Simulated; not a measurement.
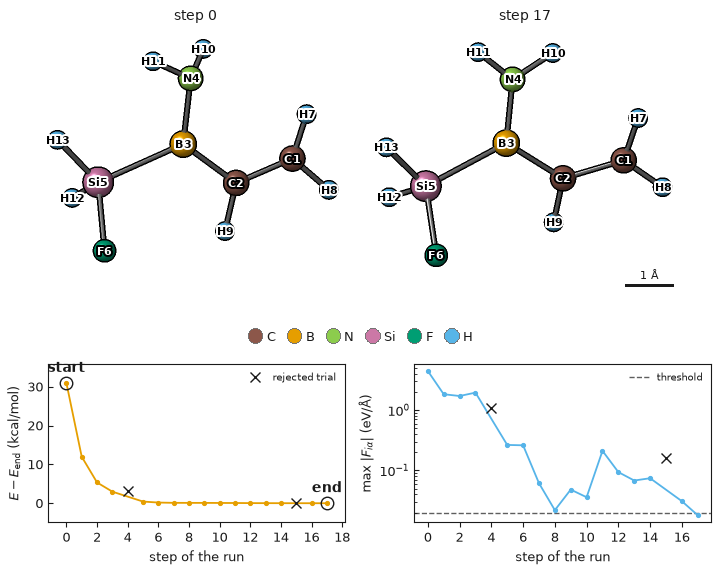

First and last geometry of a relaxation of C$_{2}$H$_{7}$BFNSi, with the history of the run. A ball-and-stick model, seen at a tilt.

The run prepares the start of a later molecular dynamics calculation, from a guessed geometry.

The calculation used RKS PBE0-D4/STO-3G. Settings: no spin polarisation; force threshold 0.02 eV/Å; at most 40 steps.

Question: What do the curves and the structures tell?

Answer: It converged. After 15 accepted moves (17 points after the start) the energy has fallen by 31.0 kcal/mol. The largest force component goes from 4.5 to 0.018 eV/Å. The line search rejected the trial steps at points 4, 15 of the run, counted from 0. The largest move after the best rigid fit is that of H10, 0.48 Å. By element the largest moves are H 0.48 Å, N 0.41 Å, B 0.18 Å, C 0.15 Å, Si 0.14 Å, F 0.12 Å. Some distances before and after: B3–N4 1.505 → 1.385 Å, Si5–F6 1.714 → 1.655 Å, C1–H7 1.046 → 1.096 Å, N4–H11 0.987 → 1.037 Å. Among the angles between lasting bonds that change: B3–N4–H10 107.1° → 123.6°, B3–N4–H11 115.3° → 124.7°, C2–C1–H8 115.3° → 122.8°. Among other motions, groups turn about C2–B3 by about 25°.

```csv
step,"E − E(0), kcal/mol","largest force component, eV/Å",note
0,0.00,4.4502,
1,-18.98,1.8336,
2,-25.61,1.7128,
3,-27.98,1.9488,
4,-27.76,1.0841,rejected
5,-30.53,0.2649,
6,-30.78,0.2612,
7,-30.86,0.0615,
8,-30.87,0.0220,
9,-30.87,0.0482,
10,-30.89,0.0360,
11,-30.90,0.2114,
12,-30.93,0.0939,
13,-30.94,0.0681,
14,-30.95,0.0744,
15,-30.91,0.1623,rejected
16,-30.96,0.0310,
17,-30.96,0.0181,
```

Limits of the set-up: STO-3G is a minimal basis, so the numbers are rough.

The PBE0-D4/STO-3G relaxation behind this (13 atoms in its input) needed 29 s on one thread of Intel Xeon 6975P-C (Granite Rapids), with a peak memory of 0.18 GiB. The command was `dft run input.yaml --threads 1 --pin off --max-ram 2048MiB --backend cpu --events-out ev --progress --plain --runs-dir out`. The host was shared, and the program was a development build.
